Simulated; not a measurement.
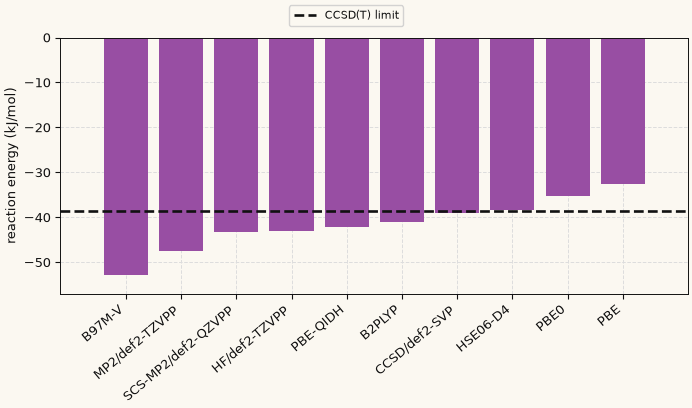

Electronic reaction energy of CH₆OSiSn ([SnH3][SiH]1CO1) + H₂S₂ (SS) → CH₄OS₂Si (SS[SiH]1CO1) + SnH₄ ([SnH4]) (SMILES in brackets) at several levels (functionals in def2-TZVPP unless a basis is named), isolated molecules at PBE0-D4 triple-zeta geometries, minima by their frequencies, no zero-point or thermal terms. The line is frozen-core CCSD(T) at the basis limit (MP2 extrapolated from triple and quadruple zeta, plus CCSD(T) less MP2 in a smaller set). PBE-QIDH and B2PLYP hold a correlation term that converges slowly with the basis, so part of the distance to the limit is basis error. No dispersion term is added to PBE-QIDH, B2PLYP, PBE0 and PBE. The distance of MP2/def2-TZVPP, SCS-MP2/def2-QZVPP and CCSD/def2-SVP to the limit includes basis error. Core potentials past Kr. The limit lies 4.4 kJ/mol from CCSD(T)/def2-TZVPP, so the line itself is uncertain by a part of that.

> What do zero-point energy and temperature add?

Zero-point change −2.8 kJ/mol; at 298.15 K and 1 bar the CCSD(T) limit plus thermal terms gives an enthalpy of reaction of −41.8 and a free energy of −33.0 kJ/mol (harmonic PBE0-D4 modes, ideal gas).

> Give the values.

```tsv
level	kJ/mol	less CCSD(T) limit
B97M-V	−52.8	−14.1
MP2/def2-TZVPP	−47.4	−8.7
SCS-MP2/def2-QZVPP	−43.4	−4.7
HF/def2-TZVPP	−43.1	−4.4
PBE-QIDH	−42.2	−3.5
B2PLYP	−41.0	−2.3
CCSD/def2-SVP	−39.0	−0.3
HSE06-D4	−38.5	0.2
PBE0	−35.1	3.5
PBE	−32.6	6.0
CCSD(T) limit	−38.7	0.0
```

Note: outer-core shells are correlated without core-valence functions, which makes the correlated values less sure; spin-orbit coupling is left out, and with Sn it can shift these values; one conformer of each flexible molecule.
